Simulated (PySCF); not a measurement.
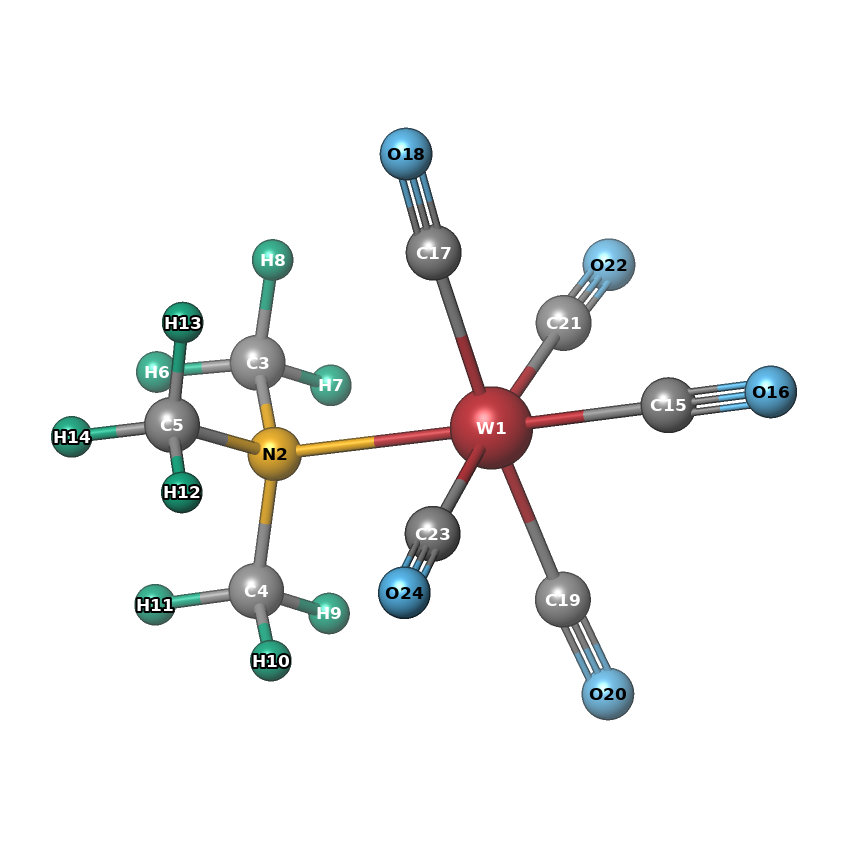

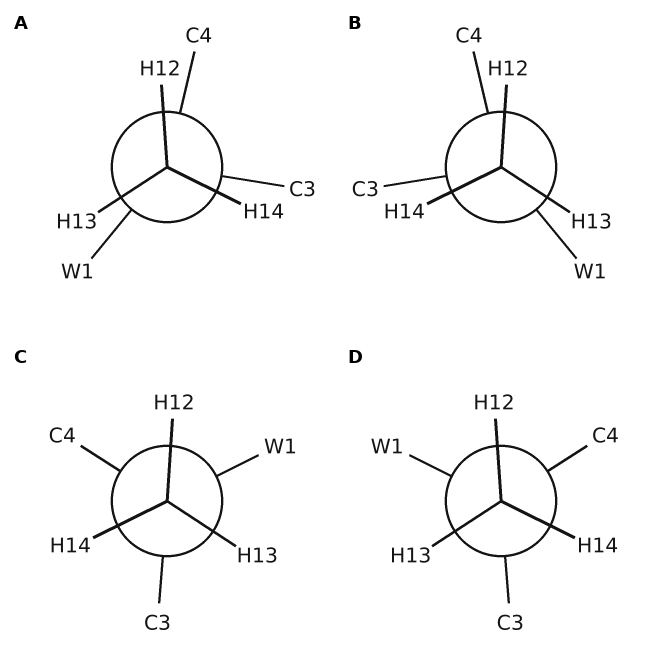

Atoms fade into the background with distance from the viewer. Bonds that would overlap in a projection are set slightly apart. The species is neutral and a spin singlet. The computed structure is the end point of a PBE0-D3(BJ)/def2-SVP optimisation. No frequency run is at hand to confirm it as a minimum.

> Which Newman projection shows the view along C5–N2, with C5 in front?

D. The torsion angle H12–C5–N2–W1 is −60°, synclinal (gauche).

Run time: the PBE0-D3(BJ)/def2-SVP geometry optimisation behind this (24 atoms in its input) took 7.7 min on 2 threads of Intel Xeon Platinum 8259CL, with a peak memory of 2.3 GiB. The host was shared with other jobs.
